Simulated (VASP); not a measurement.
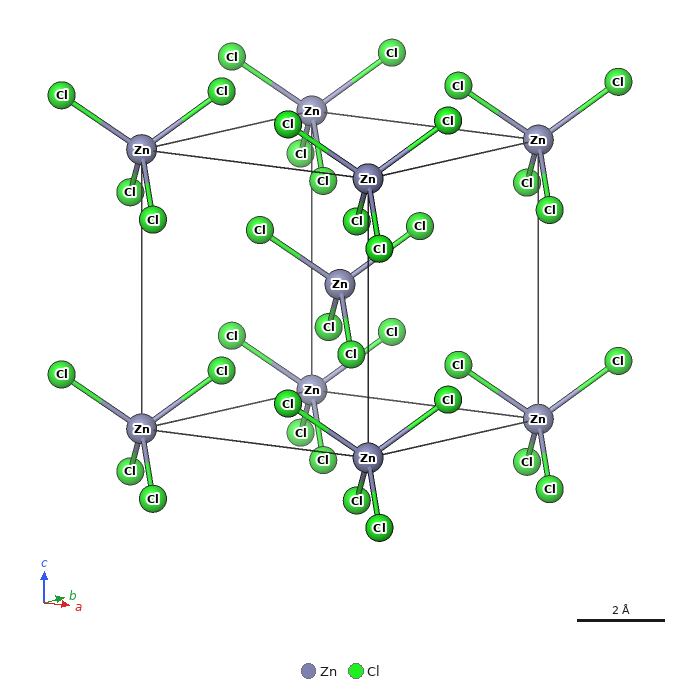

Figure 1. The input geometry (ball-and-stick view of the cell of the calculation, seen at an oblique angle). Near neighbours in the crystal (not all of them lie inside the picture): Zn has 4 Cl at 2.28 Å; Cl has 1 Zn at 2.28 Å.

# Run report: ZnCl4, optical-spectrum calculation (part 1 of 4)

ZnCl4 (I-43m, 10 atoms in the cell), computed with Kohn-Sham DFT of a periodic cell, PBE with dDsC, VASP PAW PBE potentials, recommended, release 54, no spin polarisation (VASP 6.6.1).

The structure was built on a prototype by a generator; it need not be a known phase.

## OSZICAR
```
N       E                     dE             d eps       ncg     rms          rms(c)
DAV:   1     0.702865784978E+03    0.70287E+03   -0.32348E+04  1440   0.106E+03
DAV:   2     0.859909004248E+02   -0.61687E+03   -0.55981E+03  1584   0.260E+02
DAV:   3    -0.169280750959E+02   -0.10292E+03   -0.99261E+02  1712   0.115E+02
DAV:   4    -0.206686319570E+02   -0.37406E+01   -0.37159E+01  1760   0.249E+01
DAV:   5    -0.207355885630E+02   -0.66957E-01   -0.66914E-01  1808   0.325E+00    0.111E+01
DAV:   6    -0.198077543674E+02    0.92783E+00   -0.38664E+00  1992   0.460E+01    0.102E+01
DAV:   7    -0.196697981188E+02    0.13796E+00   -0.12360E+00  2096   0.954E+00    0.517E+00
DAV:   8    -0.196618229155E+02    0.79752E-02   -0.18667E-01  2016   0.274E+00    0.126E+00
DAV:   9    -0.196612670922E+02    0.55582E-03   -0.35790E-02  1976   0.202E+00    0.305E-01
DAV:  10    -0.196617283207E+02   -0.46123E-03   -0.40923E-03  1696   0.227E-01    0.874E-02
DAV:  11    -0.196618241057E+02   -0.95785E-04   -0.14394E-04  2096   0.778E-02    0.471E-02
DAV:  12    -0.196618620214E+02   -0.37916E-04   -0.74267E-05  1736   0.438E-02    0.915E-03
DAV:  13    -0.196618625161E+02   -0.49474E-06   -0.43474E-06  1904   0.127E-02
   1 F= -.21366804E+02 E0= -.21055622E+02  d E =-.622365E+00
 imaginary and real dielectric function
```

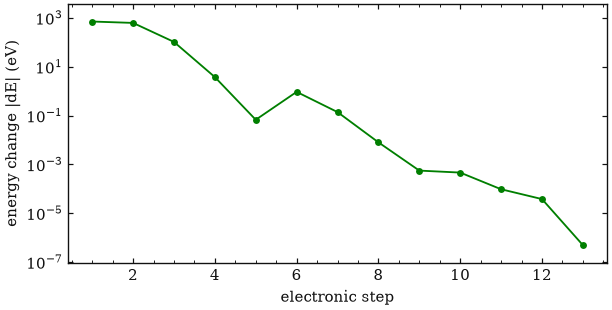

Figure 2. Convergence of the self-consistent field: energy change |dE| against the electronic step. It takes 13 electronic steps. The density is held fixed in the first few steps, and dE rises again when its update begins.

## Parts of OUTCAR
```
SYSTEM = ZnCl4
   PREC = Accurate
   ENCUT = 520
   EDIFF = 1E-6
   ISMEAR = -1
   LREAL = .FALSE.
   LASPH = .TRUE.
   NELM = 60
   ISIF = 2
   GGA = PE
   IVDW = 4
  IVDW =   4
  VDW_RADIUS =    50.000 A
  VDW_S6 aka ATT0 =    13.960
  VDW_SR aka BTT0 =     1.320

 ion  position               nearest neighbor table
   1  0.000  0.000  0.000-   3 2.28   4 2.28   5 2.28   6 2.28
   2  0.500  0.500  0.500-   7 2.28   8 2.28   9 2.28  10 2.28
   3  0.202  0.202  0.202-   1 2.28
   4  0.202  0.798  0.798-   1 2.28
   5  0.798  0.798  0.202-   1 2.28
   6  0.798  0.202  0.798-   1 2.28
   7  0.702  0.702  0.702-   2 2.28
   8  0.702  0.298  0.298-   2 2.28
   9  0.298  0.298  0.702-   2 2.28
  10  0.298  0.702  0.298-   2 2.28

  LATTYP: Found a simple cubic cell.
 ALAT       =     6.5276800000

  Lattice vectors:

 A1 = (   6.5276800000,   0.0000000000,   0.0000000000)
 A2 = (   0.0000000000,   6.5276800000,   0.0000000000)
 A3 = (   0.0000000000,   0.0000000000,   6.5276800000)

Analysis of symmetry for initial positions (statically):
=====================================================================
 Subroutine PRICEL returns following result:

  LATTYP: Found a body centered cubic cell.
 ALAT       =     6.5276800000

  Lattice vectors:

 A1 = (   3.2638400000,   3.2638400000,  -3.2638400000)
 A2 = (  -3.2638400000,   3.2638400000,   3.2638400000)
 A3 = (   3.2638400000,  -3.2638400000,   3.2638400000)

   2 primitive cells build up your supercell.

 Routine SETGRP: Setting up the symmetry group for a
 simple cubic supercell.

 Subroutine GETGRP returns: Found 24 space group operations
 (whereof 24 operations were pure point group operations)
 out of a pool of 48 trial point group operations.

The static configuration has the point symmetry T_d .

Analysis of symmetry for dynamics (positions and initial velocities):
=====================================================================
 Subroutine PRICEL returns following result:

  LATTYP: Found a body centered cubic cell.
 ALAT       =     6.5276800000

  Lattice vectors:

 A1 = (   3.2638400000,   3.2638400000,  -3.2638400000)
 A2 = (  -3.2638400000,   3.2638400000,   3.2638400000)
 A3 = (   3.2638400000,  -3.2638400000,   3.2638400000)

   2 primitive cells build up your supercell.

 Routine SETGRP: Setting up the symmetry group for a
 simple cubic supercell.

 Subroutine GETGRP returns: Found 24 space group operations
 (whereof 24 operations were pure point group operations)
 out of a pool of 48 trial point group operations.

The dynamic configuration has the point symmetry T_d .

 Subroutine INISYM returns: Found 24 space group operations
 (whereof 24 operations are pure point group operations),
 and found     2 'primitive' translations

----------------------------------------------------------------------------------------

                                     Primitive cell

  volume of cell :     139.0742

  direct lattice vectors                    reciprocal lattice vectors
     3.263840000  3.263840000 -3.263840000     0.153193784  0.153193784  0.000000000
    -3.263840000  3.263840000  3.263840000     0.000000000  0.153193784  0.153193784
     3.263840000 -3.263840000  3.263840000     0.153193784  0.000000000  0.153193784

  length of vectors
     5.653136708  5.653136708  5.653136708     0.216648727  0.216648727  0.216648727

  position of ions in fractional coordinates (direct lattice)
     0.000000000  0.000000000  0.000000000
     0.403340000  0.403340000  0.403340000
     1.000000000  0.596660000  1.000000000
     0.596660000  1.000000000  1.000000000
     1.000000000  1.000000000  0.596660000

  ion indices of the primitive-cell ions
   primitive index   ion index
                 1           1
                 2           3
                 3           4
                 4           5
                 5           6

----------------------------------------------------------------------------------------

 KPOINTS: regular mesh

Automatic generation of k-mesh.
 Grid dimensions read from file:
 generate k-points for:    4    4    4

 Generating k-lattice:

  Cartesian coordinates                     Fractional coordinates (reciprocal lattice)
     0.038298446  0.000000000  0.000000000     0.250000000  0.000000000  0.000000000
     0.000000000  0.038298446  0.000000000     0.000000000  0.250000000  0.000000000
     0.000000000  0.000000000  0.038298446     0.000000000  0.000000000  0.250000000

  Length of vectors
     0.038298446  0.038298446  0.038298446

  Shift w.r.t. Gamma in fractional coordinates (k-lattice)
     0.000000000  0.000000000  0.000000000

 Subroutine IBZKPT returns following result:
 ===========================================

 Found     10 irreducible k-points:

 Following reciprocal coordinates:
            Coordinates               Weight
  0.000000  0.000000  0.000000      1.000000
  0.250000  0.000000  0.000000      6.000000
  0.500000  0.000000  0.000000      3.000000
  0.250000  0.250000  0.000000     12.000000
  0.500000  0.250000  0.000000     12.000000
  0.500000  0.500000  0.000000      3.000000
  0.250000  0.250000  0.250000      8.000000
  0.500000  0.250000  0.250000     12.000000
  0.500000  0.500000  0.250000      6.000000
  0.500000  0.500000  0.500000      1.000000
   k-points           NKPTS =     10   k-points in BZ     NKDIM =     10   number of bands    NBANDS=     72
   number of dos      NEDOS =   1000   number of ions     NIONS =     10
   total plane-waves  NPLWV = 125000
   dimension x,y,z NGX =    50 NGY =   50 NGZ =   50
   dimension x,y,z NGXF=   100 NGYF=  100 NGZF=  100
   ions per type =               2   8
   NGX,Y,Z   is equivalent  to a cutoff of  12.73, 12.73, 12.73 a.u.
   NGXF,Y,Z  is equivalent  to a cutoff of  25.47, 25.47, 25.47 a.u.
 SYSTEM =  ZnCl4
   PREC   = accura    normal or accurate (medium, high low for compatibility)
   ISTART =      0    job   : 0-new  1-cont  2-samecut
   ICHARG =      2    charge: 1-file 2-atom 10-const
   ISPIN  =      1    spin polarized calculation?
   LNONCOLLINEAR =      F non collinear calculations
   LSORBIT =      F    spin-orbit coupling
   LASPH  =      T    aspherical Exc in radial PAW
   ENCUT  =  520.0 eV  38.22 Ry    6.18 a.u.  12.14 12.14 12.14*2*pi/ulx,y,z
   NELM   =     60;   NELMIN=  2; NELMDL= -5     # of ELM steps
   EDIFF  = 0.1E-05   stopping-criterion for ELM
   LREAL  =      F    real-space projection
   EDIFFG = 0.1E-04   stopping-criterion for IOM
   NSW    =      0    number of steps for IOM
   IBRION =     -1    ionic relax: 0-MD 1-quasi-New 2-CG
   NFREE  =      0    steps in history (QN), initial steepest desc. (CG)
   ISIF   =      2    stress and relaxation
   ISYM   =      2    0-nonsym 1-usesym 2-fastsym
   POTIM  = 0.5000    time-step for ionic-motion
   TEBEG  =    0.0;   TEEND  =   0.0 temperature during run
   PSTRESS=    0.0 pullay stress
   NELECT =      80.0000    total number of electrons
   NUPDOWN=      -1.0000    fix difference up-down
   EMIN   =  10.00;   EMAX   =-10.00  energy-range for DOS
   EFERMI =   0.00;   METHOD = LEGACY
   ISMEAR =    -1;   SIGMA  =   0.10  broadening in eV -4-tet -1-fermi 0-gaus
   EFERMI_NEDOS =   21; number of points for ismear=-14 and -15
   IALGO  =     38    algorithm
   IMIX   =      4    mixing-type and parameters
     AMIX     =   0.40;   BMIX     =  1.00
     AMIX_MAG =   1.60;   BMIX_MAG =  1.00
  volume/ion in A,a.u.               =      27.81       187.70
  Fermi-wavevector in a.u.,A,eV,Ry     =   1.080636  2.042105 15.888523  1.167773
  Thomas-Fermi vector in A             =   2.216632
   LORBIT       =      0    0 simple, 1 ext, 2 COOP (PROOUT), +10 PAW based schemes
   GGA     = PE    functional components
   LHFCALC =     F    Hartree Fock is set to
   AEXX    =    0.0000 exact exchange contribution
   IVDW    =     4    specifies the selected vdW correction
   LEPSILON=     F    determine dielectric tensor
   LRPA    =     F    only Hartree local field effects (RPA)
 non-spin polarized calculation
  energy-cutoff  :      520.00
  volume of cell :      278.15
 maximum number of plane-waves:      7568
 NGX is ok and might be reduce to    50
   NGX = 25   NGY = 25   NGZ = 25

 number of electron      79.9999949 magnetization

 Free energy of the ion-electron system (eV)
  ---------------------------------------------------
  ext. energy  EPLUGINS =         0.00000000
  ---------------------------------------------------
  free energy    TOTEN  =       -19.66186252 eV

  energy without entropy =      -19.03949787  energy(sigma->0) =      -19.35068019

 E-fermi :  -1.4149     XC(G=0):  -7.9136     alpha+bet : -6.2281

 val. band max:       -1.4179882007   @ k =   0.2500   0.0000   0.0000
 cond. band min:      -1.4039702543   @ k =   0.0000   0.0000   0.0000
 fundamental gap:      0.0140179464
 Fermi energy:        -1.4148656719

 k-point     1 :       0.0000    0.0000    0.0000
  band No.  band energies     occupation
      1     -15.3179      2.00000
      2     -14.7493      2.00000
      3     -14.7493      2.00000
      4     -14.7493      2.00000
      5     -14.4508      2.00000
      6     -14.4508      2.00000
      7     -14.4508      2.00000
      8     -14.4255      2.00000
      9      -6.5923      2.00000
     10      -6.5923      2.00000
     11      -6.5923      2.00000
     12      -6.3823      2.00000
     13      -6.3823      2.00000
     14      -6.3823      2.00000
     15      -6.3729      2.00000
     16      -6.3729      2.00000
     17      -6.3093      2.00000
     18      -6.3093      2.00000
     19      -5.8522      2.00000
     20      -4.2047      2.00000
     21      -4.1084      2.00000
     22      -4.1084      2.00000
     23      -4.1084      2.00000
     24      -3.5077      2.00000
     25      -3.5077      2.00000
     26      -2.9630      2.00000
     27      -2.9630      2.00000
     28      -2.9630      2.00000
     29      -2.5807      1.99998
     30      -2.5807      1.99998
     31      -2.5807      1.99998
     32      -2.1193      1.99826
     33      -2.1193      1.99826
     34      -2.1193      1.99826
     35      -1.4040      0.94558
     36      -1.4040      0.94558
     37      -1.4040      0.94558
     38      -1.3345      0.61839
     39      -1.3345      0.61839
     40      -1.2649      0.36497
     41      -1.2649      0.36497
     42      -1.2649      0.36497
     43       3.5032      0.00000
     44       5.6166      0.00000
     45       6.4005      0.00000
     46       6.4005      0.00000
     47       6.4005      0.00000
     48       6.5160      0.00000
     49       7.3390      0.00000
     50       7.3390      0.00000
     51       9.1872      0.00000
     52       9.1872      0.00000

 k-point     2 :       0.2500    0.0000    0.0000
  band No.  band energies     occupation
      1     -15.2512      2.00000
      2     -14.8623      2.00000
      3     -14.7077      2.00000
      4     -14.7077      2.00000
      5     -14.4968      2.00000
      6     -14.4968      2.00000
      7     -14.4347      2.00000
      8     -14.4038      2.00000
      9      -6.5689      2.00000
     10      -6.5689      2.00000
     11      -6.5573      2.00000
     12      -6.4230      2.00000
     13      -6.4230      2.00000
     14      -6.4079      2.00000
     15      -6.3628      2.00000
     16      -6.3586      2.00000
     17      -6.3178      2.00000
     18      -6.3148      2.00000
     19      -5.7319      2.00000
     20      -4.8493      2.00000
     21      -3.9349      2.00000
     22      -3.9349      2.00000
     23      -3.4414      2.00000
     24      -3.4413      2.00000
     25      -3.3451      2.00000
     26      -3.0597      2.00000
     27      -2.9491      2.00000
     28      -2.9491      2.00000
     29      -2.7696      2.00000
     30      -2.7696      2.00000
     31      -2.3671      1.99985
     32      -2.2329      1.99944
     33      -1.9828      1.99319
     34      -1.9828      1.99319
     35      -1.8872      1.98238
     36      -1.4213      1.03227
     37      -1.4213      1.03227
     38      -1.4180      1.01561
     39      -1.4180      1.01561
     40      -1.3909      0.88066
     41      -1.3126      0.52917
     42      -1.2666      0.37018
     43       3.7496      0.00000
     44       4.9929      0.00000
     45       6.6704      0.00000
     46       6.6704      0.00000
     47       6.7104      0.00000
     48       7.1261      0.00000
     49       7.4195      0.00000
     50       7.6893      0.00000
     51       8.5640      0.00000
     52       8.5640      0.00000
```

Time and hardware: the VASP run behind this (10 atoms in its input) took 4.2 min on one MPI rank of Intel Xeon Platinum 8488C (Sapphire Rapids). The host was shared with other jobs.
